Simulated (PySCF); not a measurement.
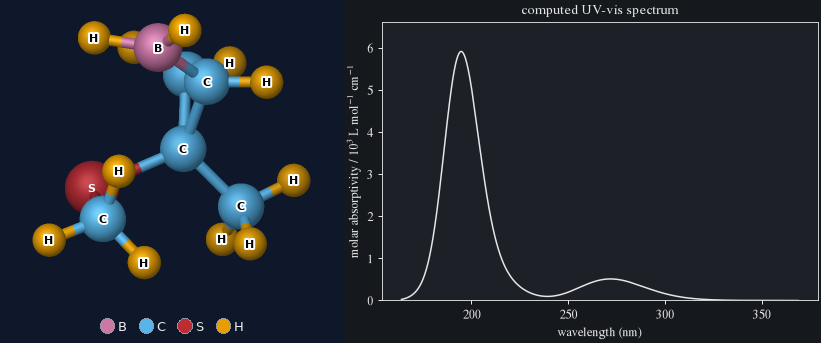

Computed absorption of C₅H₁₁BS, SMILES B[C@@H]1C[C@]1(C)SC. Vertical TDDFT excitations, CAM-B3LYP/def2-SVPD in PySCF, at a GFN2-xTB geometry (no frequency check), gas phase. The lowest 8 singlet states are shown; each is broadened by a Gaussian of 1/e half-width 0.40 eV.

Q: Which of the computed transitions is the brightest, and what character does the calculation give it?

A: S6 at 6.39 eV (194 nm), f = 0.109, mixed, the largest part being HOMO−2 → LUMO (49 %).

Q: Does any vertical transition fall in the visible?

A: No singlet lies below 3.1 eV (beyond 400 nm), so at this level no vertical transition falls in the visible.

Known limits of this run: the tight-binding geometry is rougher than a DFT one and adds to the error; one conformer of a flexible molecule; core orbitals are frozen in the response.

Time and hardware: the TDDFT CAM-B3LYP/def2-SVPD run behind this (18 atoms in its input) took 99 s of wall time on one thread of Arm Neoverse N1, with a peak memory of 1 GiB. The host was shared with other jobs.
